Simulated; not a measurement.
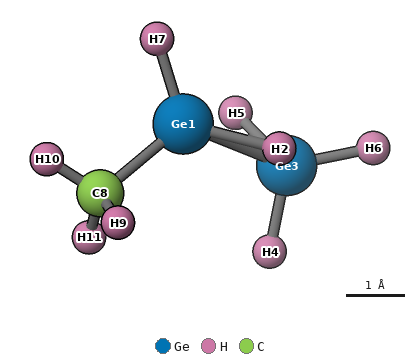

Fig. 1: The starting structure (ball-and-stick view, seen at a tilt; atoms are numbered from 1 in the order of the input). Sticks mark near contacts. Bond lengths as drawn: C–Ge 1.96 Å, C–H 1.11 Å, Ge–Ge 2.60 Å and Ge–H 1.55 to 1.75 Å.

## Geometry relaxation, with input and output: CH$_{8}$Ge$_{2}$ (part 1 of 2)

- system: CH$_{8}$Ge$_{2}$
- method: RKS PBE/def2-SVP

The input holds or restrains some coordinates. It belongs to a series of runs on one base structure; here: pulled along the bonds that form and break, towards end B. Figures and captions count atoms from 1; the log counts them from 0 in places.

Input:
```yaml
crystal:
  periodic: [false, false, false]
  atoms:
    - { symbol: Ge, position_ang: [0.0, 0.0, 0.0] }
    - { symbol: H, position_ang: [0.6512, 0.0, 1.6243] }
    - { symbol: Ge, position_ang: [2.5246, 0.0, 0.622] }
    - { symbol: H, position_ang: [3.0101, -1.4611, 0.443] }
    - { symbol: H, position_ang: [2.5923, 0.7367, -0.74] }
    - { symbol: H, position_ang: [3.4349, 0.7244, 1.6462] }
    - { symbol: H, position_ang: [-0.73, 1.2648, -0.5162] }
    - { symbol: C, position_ang: [-0.9232, -1.5994, -0.6527] }
    - { symbol: H, position_ang: [-1.4228, -2.1111, 0.1962] }
    - { symbol: H, position_ang: [-1.6833, -1.3066, -1.4068] }
    - { symbol: H, position_ang: [-0.1873, -2.288, -1.1178] }
basis:
  gaussian: { orbitals: def2-SVP }
hamiltonian:
  xc: pbe
relax:
  f_tol: 0.15
  max_steps: 25
  restrain:
    - { distance: [1, 2], at: 1.55, k: 30.0 }
    - { distance: [0, 1], at: 2.75, k: 30.0 }
    - { distance: [0, 2], at: 3.6, k: 30.0 }
```

Launched with:
```bash
dft run input.yaml --threads 4 --pin off --max-ram 5120MiB --backend cpu --events-out ev --progress --plain --runs-dir out
```

What the program printed:
```
The last accepted step is kept in [file] (removed where the run ends without a failure and the disk answers)
Engine: dft, x86_64-unknown-linux-gnu
Functional definition: PBE
  parameter kappa = 0.804
  parameter beta = 0.06672455060314922
  exchange = pbe_x(kappa = kappa, mu = beta*pi^2/3)
  correlation = pbe_c(beta = beta)
1324 factors; their error is unknown
mean field evaluation 1: about -114159.7977 eV, gradient 5.7e1 eV
mean field evaluation 2: about -114145.5756 eV, gradient 8.5e1 eV
mean field evaluation 4: about -114166.4295 eV, gradient 1.3e1 eV
mean field evaluation 8: about -114167.0230 eV, gradient 1.4e-1 eV
mean field evaluation 16: about -114166.9463 eV, gradient 2.1e-4 eV
mean field -114166.94633349 eV, -4195.5578926201 hartree, gradient 4.5e-5 eV, S^2 0.000000; 0 other end points of the search recorded, 0 dependent functions left out
the calculation of the forces begins
reference -114166.94637332 eV, -4195.5578940837 hartree; 39, 39 occupied and 79, 79 virtual orbitals, 1324 factors
relax step   1: F+E_penalty+E_count = -114166.94633349 eV  Δ(F+E_penalty+E_count) = +0.000e0 eV  max|allowed force component| = 2.632e0 eV/Å  E_restraint = 34.95165869 eV  max|allowed force component, restraints' pulls added| = 3.902e1 eV/Å  Δτ_max = 0.0000 Å  (27 SCF iters, accepted)
  distance H 1 - Ge 2 = 2.1247 Å
  distance Ge 0 - H 1 = 1.7500 Å
  distance Ge 0 - Ge 2 = 2.6001 Å
these checks for a lower state are left out or cut short: starts, cluster_reference, orbital_swaps, neighbouring_geometries, increment
1324 factors; their error is unknown
mean field -114165.78015907 eV, -4195.5150365005 hartree, gradient 1.1e-5 eV, S^2 0.000000; 0 other end points of the search recorded, 0 dependent functions left out
[... from here on the field's lines of each further geometry are left out, up to the last ...]
relax step   2: F+E_penalty+E_count = -114165.78015907 eV  Δ(F+E_penalty+E_count) = +1.166e0 eV  max|allowed force component| = 3.613e0 eV/Å  E_restraint = 20.65491936 eV  max|allowed force component, restraints' pulls added| = 2.820e1 eV/Å  Δτ_max = 0.1950 Å  (35 SCF iters, accepted)
relax step   3: F+E_penalty+E_count = -114164.51099627 eV  Δ(F+E_penalty+E_count) = +1.269e0 eV  max|allowed force component| = 4.355e0 eV/Å  E_restraint = 9.67826292 eV  max|allowed force component, restraints' pulls added| = 1.796e1 eV/Å  Δτ_max = 0.1949 Å  (37 SCF iters, accepted)
relax step   4: F+E_penalty+E_count = -114163.97872642 eV  Δ(F+E_penalty+E_count) = +5.323e-1 eV  max|allowed force component| = 3.848e0 eV/Å  E_restraint = 2.68592366 eV  max|allowed force component, restraints' pulls added| = 9.087e0 eV/Å  Δτ_max = 0.1948 Å  (39 SCF iters, accepted)
relax step   5: F+E_penalty+E_count = -114164.60779337 eV  Δ(F+E_penalty+E_count) = -6.291e-1 eV  max|allowed force component| = 3.889e0 eV/Å  E_restraint = 0.23255524 eV  max|allowed force component, restraints' pulls added| = 1.992e0 eV/Å  Δτ_max = 0.1944 Å  (38 SCF iters, accepted)
relax step   6: F+E_penalty+E_count = -114166.11086505 eV  Δ(F+E_penalty+E_count) = -1.503e0 eV  max|allowed force component| = 3.754e0 eV/Å  E_restraint = 0.09565065 eV  max|allowed force component, restraints' pulls added| = 3.453e0 eV/Å  Δτ_max = 0.1950 Å  (34 SCF iters, accepted)
relax step   7: F+E_penalty+E_count = -114167.05186929 eV  Δ(F+E_penalty+E_count) = -9.410e-1 eV  max|allowed force component| = 1.522e0 eV/Å  E_restraint = 0.07897201 eV  max|allowed force component, restraints' pulls added| = 1.490e0 eV/Å  Δτ_max = 0.1951 Å  (33 SCF iters, accepted)
relax step   8: F+E_penalty+E_count = -114167.45569497 eV  Δ(F+E_penalty+E_count) = -4.038e-1 eV  max|allowed force component| = 1.089e0 eV/Å  E_restraint = 0.02213233 eV  max|allowed force component, restraints' pulls added| = 1.089e0 eV/Å  Δτ_max = 0.1949 Å  (28 SCF iters, accepted)
relax step   9: F+E_penalty+E_count = -114167.74236030 eV  Δ(F+E_penalty+E_count) = -2.867e-1 eV  max|allowed force component| = 6.256e-1 eV/Å  E_restraint = 0.00288894 eV  max|allowed force component, restraints' pulls added| = 6.256e-1 eV/Å  Δτ_max = 0.1949 Å  (27 SCF iters, accepted)
relax step  10: F+E_penalty+E_count = -114167.87818548 eV  Δ(F+E_penalty+E_count) = -1.358e-1 eV  max|allowed force component| = 5.035e-1 eV/Å  E_restraint = 0.00087220 eV  max|allowed force component, restraints' pulls added| = 5.035e-1 eV/Å  Δτ_max = 0.1998 Å  (29 SCF iters, accepted)
relax step  11: F+E_penalty+E_count = -114167.92833115 eV  Δ(F+E_penalty+E_count) = -5.015e-2 eV  max|allowed force component| = 2.038e-1 eV/Å  E_restraint = 0.00067325 eV  max|allowed force component, restraints' pulls added| = 1.723e-1 eV/Å  Δτ_max = 0.1253 Å  (27 SCF iters, accepted)
relax step  12: F+E_penalty+E_count = -114167.93368213 eV  Δ(F+E_penalty+E_count) = -5.351e-3 eV  max|allowed force component| = 2.064e-1 eV/Å  E_restraint = 0.00065330 eV  max|allowed force component, restraints' pulls added| = 1.024e-1 eV/Å  Δτ_max = 0.0565 Å  (27 SCF iters, accepted)
relax step  13: F+E_penalty+E_count = -114167.93713218 eV  Δ(F+E_penalty+E_count) = -3.450e-3 eV  max|allowed force component| = 3.061e-1 eV/Å  E_restraint = 0.00067163 eV  max|allowed force component, restraints' pulls added| = 3.061e-1 eV/Å  Δτ_max = 0.1596 Å  (27 SCF iters, accepted)
the calculation of the forces begins
reference -114167.94379946 eV, -4195.5945488183 hartree; 39, 39 occupied and 79, 79 virtual orbitals, 1324 factors
relax step  14: F+E_penalty+E_count = -114167.94375789 eV  Δ(F+E_penalty+E_count) = -6.626e-3 eV  max|allowed force component| = 2.051e-1 eV/Å  E_restraint = 0.00068775 eV  max|allowed force component, restraints' pulls added| = 1.160e-1 eV/Å  Δτ_max = 0.0341 Å  (27 SCF iters, accepted)
  distance H 1 - Ge 2 = 1.5538 Å
  distance Ge 0 - H 1 = 2.7444 Å
  distance Ge 0 - Ge 2 = 3.6010 Å
1324 factors; their error is unknown
mean field evaluation 128: about -114168.0215 eV, gradient 1.3e-1 eV
```

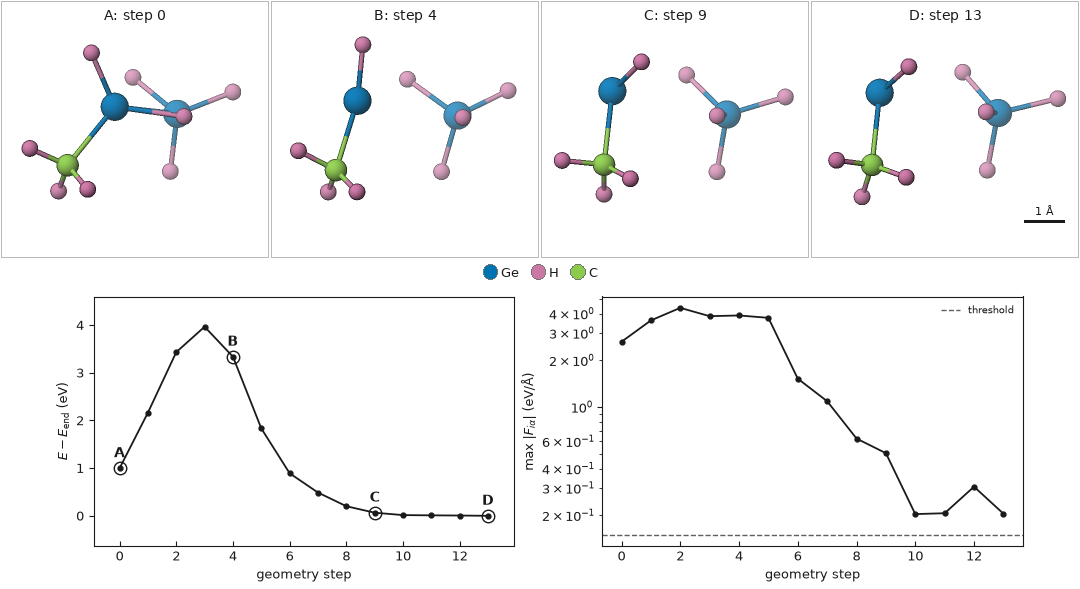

Fig. 2: Frames of the restrained relaxation (ball-and-stick view, seen at a tilt) above the curves, on which the letters mark them (the first geometry is step 0 here and step 1 in the log).

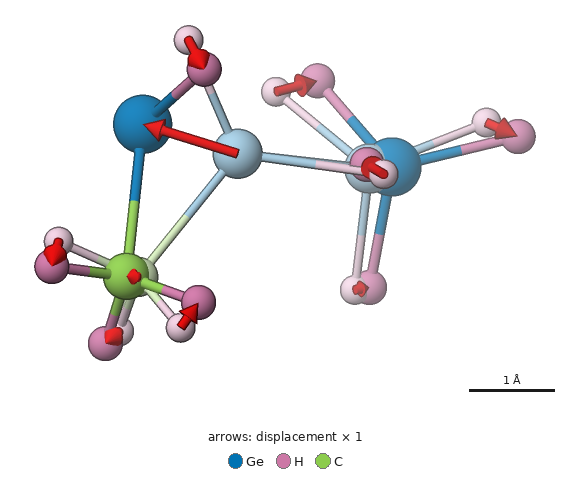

Fig. 3: Start (faint) and end (solid) with the displacements as red arrows, at true length (ball-and-stick view, seen at a tilt). The two geometries are laid on each other by the best rigid fit. The atom that moves furthest after the best rigid fit is Ge1 (1.20 Å). By element the largest moves are Ge 1.20 Å, H 0.75 Å, C 0.18 Å. Distances before and after: Ge1–Ge3 2.600 → 3.601 Å, Ge1–H2 1.750 → 2.744 Å, H2–Ge3 2.125 → 1.554 Å, Ge1–H7 1.549 → 1.619 Å. New bonds form: H2–Ge3 (2.12 → 1.55 Å). Bonds break: Ge1–Ge3 (2.60 → 3.60 Å), Ge1–H2 (1.75 → 2.74 Å). Among the angles that change: H7–Ge1–C8 109.5° → 93.3°, Ge1–C8–H9 109.5° → 115.2°, Ge1–C8–H10 109.5° → 104.1°. Over 13 geometry steps the energy falls by 0.997 eV. The largest force component goes from 2.6 to 0.21 eV/Å. (Atoms are counted from 1 in the order of the input.)

```
mean field -114167.94375789 eV, -4195.5945472908 hartree, gradient 1.7e-5 eV, S^2 0.000000; 1 other end points of the search recorded, 0 dependent functions left out
the calculation of the forces begins
reference -114167.94379946 eV, -4195.5945488183 hartree; 39, 39 occupied and 79, 79 virtual orbitals, 1324 factors
Total energy: -114167.94379946 eV, -4195.5945488183 hartree
Atom 0 at    -0.263142     0.174124    -1.165126 Å, force     0.037767    -0.052145     0.156740 eV/Å
Atom 1 at     1.226678     0.085819     1.138051 Å, force    -0.205104     0.018169    -0.123998 eV/Å
Atom 2 at     2.745216     0.056470     0.810429 Å, force     0.135191    -0.010652     0.005299 eV/Å
Atom 3 at     3.167398    -1.412273     0.574482 Å, force    -0.002309    -0.000025    -0.011103 eV/Å
Atom 4 at     3.049316     0.912676    -0.436000 Å, force     0.013976     0.017884    -0.001875 eV/Å
Atom 5 at     3.480234     0.631580     2.046972 Å, force    -0.005140    -0.007978     0.004145 eV/Å
Atom 6 at    -1.180806     0.965826    -0.092270 Å, force     0.003790     0.030666    -0.006514 eV/Å
Atom 7 at    -1.085921    -1.612789    -0.725091 Å, force    -0.032310    -0.064016    -0.042576 eV/Å
Atom 8 at    -1.326438    -1.772005     0.348131 Å, force     0.032489     0.012822    -0.115951 eV/Å
Atom 9 at    -2.058921    -1.609739    -1.280015 Å, force     0.078543     0.001104     0.079177 eV/Å
Atom 10 at    -0.487114    -2.459989    -1.121361 Å, force    -0.056893     0.054170     0.056655 eV/Å
Dipole moment:     0.083468    -0.130530     0.079815 e Å
```

Trajectory as extended XYZ (Å, eV, eV/Å), 14 frames, from step=1 to step=14:
```
11
Properties=species:S:1:pos:R:3:forces:R:3 step=1 energy=-114166.94633
Ge    0.0000    0.0000    0.0000    1.2673   0.0337   1.9981
H     0.6512    0.0000    1.6243   -2.5604   0.1225  -0.4202
Ge    2.5246    0.0000    0.6220   -0.0044  -0.1117  -2.6316
H     3.0101   -1.4611    0.4430    0.0580  -0.0139   0.0454
H     2.5923    0.7367   -0.7400    1.3680   0.2310  -0.1131
H     3.4349    0.7244    1.6462   -0.6386   0.0864   0.3385
H    -0.7300    1.2648   -0.5162    0.3846   0.2270   0.4256
C    -0.9232   -1.5994   -0.6527    0.1816  -0.6663   0.4297
H    -1.4228   -2.1111    0.1962   -0.0191  -0.0627  -0.1969
H    -1.6833   -1.3066   -1.4068    0.1471   0.1575   0.1069
H    -0.1873   -2.2880   -1.1178   -0.1842  -0.0035   0.0176
11
Properties=species:S:1:pos:R:3:forces:R:3 step=2 energy=-114165.78016
Ge   -0.1527    0.0019   -0.1212    3.6131  -0.0235   2.7562
H     0.7633    0.0007    1.6894   -1.9600   0.1159  -1.0366
Ge    2.5678   -0.0005    0.6739   -1.4453  -0.1643  -3.4050
H     3.0111   -1.4619    0.4437    0.0484  -0.0766   0.1476
H     2.6006    0.7361   -0.7365    1.0865  -0.0551   0.5632
H     3.4348    0.7275    1.6523    0.0115   0.4752   0.9490
H    -0.7343    1.2746   -0.5184   -0.5017   1.6108   0.0675
C    -0.9297   -1.6112   -0.6560   -0.5013  -1.5889   0.2171
H    -1.4235   -2.1121    0.1961   -0.1696  -0.2159  -0.1714
H    -1.6835   -1.3068   -1.4069   -0.0709  -0.0475  -0.0496
H    -0.1875   -2.2886   -1.1181   -0.1108  -0.0303  -0.0379
```

Time and hardware: the PBE/def2-SVP relaxation behind this (11 atoms in its input) took 10 s of wall time on 4 threads of Intel Xeon 6975P-C (Granite Rapids), with a peak memory of 0.19 GiB. The host was shared with other jobs. The program was a development build.
